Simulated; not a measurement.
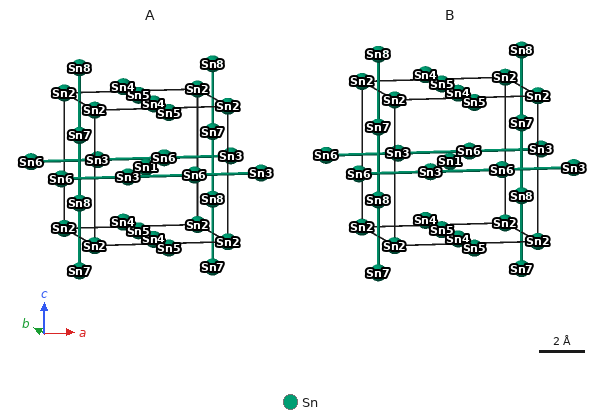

Two geometries of crystalline Sn (built on the beta-tungsten (A15)_223 type) (coarse preliminary run), drawn at one scale. One is the start of a relaxation, the other its converged end. A ball-and-stick model of the cell of the calculation, seen slightly off an axis.

Level of theory: DFT PBE, scalar-relativistic, plane waves, PAW. (plane-wave cutoff 420 eV; k-point mesh 4 × 4 × 4; occupations gaussian; smearing width 0.1 eV; no spin polarisation; cell and atoms relaxed; force threshold 0.04 eV/Å; at most 70 steps)

Which one is relaxed?

Answer. Structure A is the relaxed one. Case: beta-tungsten (A15) type (Pm-3n, No. 223). Over 3 accepted moves (4 points after the start) the energy falls by 160 meV per atom. All forces vanish by symmetry, so only the cell relaxes. Pressure: −5.84 GPa at the start and −0.17 GPa at the end. At 1 point the geometry stayed and the basis and grid were re-selected for the new cell (energy shift of 0.7 meV per atom at most each time). No atom moves by more than 0.005 Å relative to the cell. The drawn cell changes as follows: a = b = c 6.599 → 6.136 Å (−7.0 %); the volume changes by −19.6 %. Near-neighbour distances that change, for instance: Sn3–Sn6 3.300 → 3.068 Å. The space group stays Pm-3n (No. 223).

The PBE cell relaxation behind this (8 atoms in its input) needed 32 s of wall time on one thread (processor not recorded). The program was a development build.
